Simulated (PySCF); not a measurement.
```xyz
15
charge 0, multiplicity 1
C    -2.9378   -0.2970   -0.0690
C    -1.8292    0.6772   -0.4626
Zn   -0.0011   -0.0255   -0.3630
C     1.8293   -0.7210   -0.2501
C     2.9339    0.3320   -0.1814
H    -2.8259   -0.6585    0.9667
H    -2.9541   -1.1905   -0.7147
H    -3.9412    0.1595   -0.1369
H    -1.8776    1.5815    0.1713
H    -1.9945    1.0406   -1.4936
H     1.9953   -1.3861   -1.1175
H     1.8836   -1.3837    0.6330
H     3.9388   -0.1191   -0.1007
H     2.9488    0.9763   -1.0760
H     2.8183    1.0011    0.6872
```

Work out the structure from the coordinates.

It has 15 atoms: 4 carbon, 10 hydrogen and 1 zinc (C₄H₁₀Zn). Its SMILES string is `C[CH2][Zn][CH2]C`. The point group is C2. Coordination: 4 C tetrahedral; 1 Zn linear.

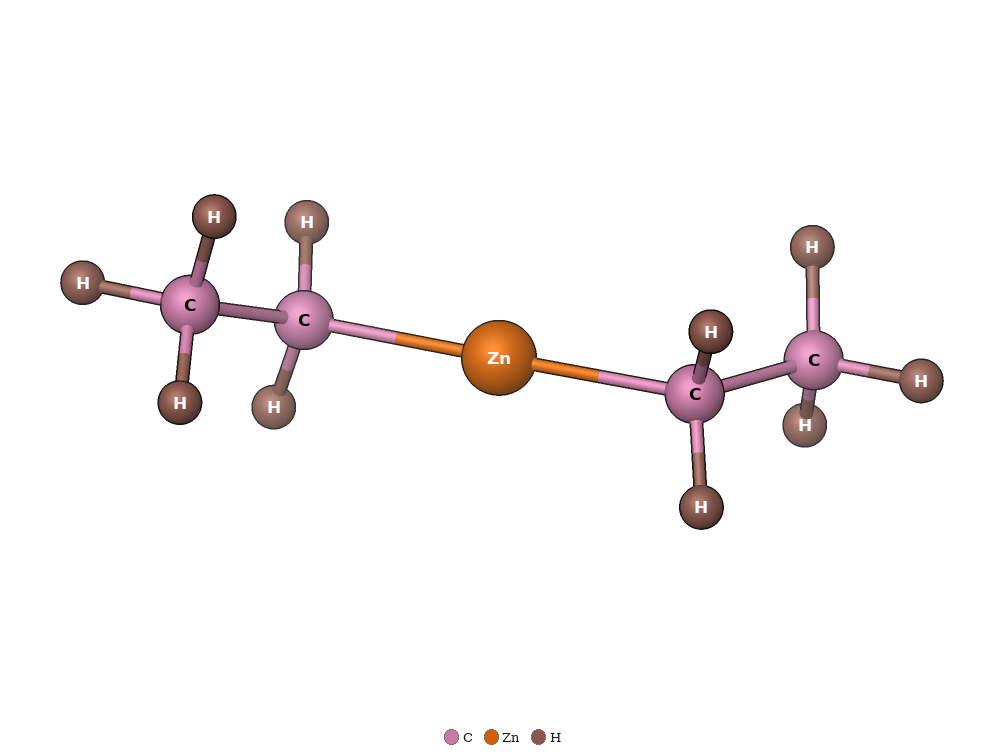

Figure drawn from computed geometries.

Cost: the TDDFT CAM-B3LYP/def2-SVPD run behind this (15 atoms in its input) needed 32 s of wall time on one thread of Arm Neoverse V1, with a peak memory of 1 GiB. The host was shared with other jobs, which can slow a run.
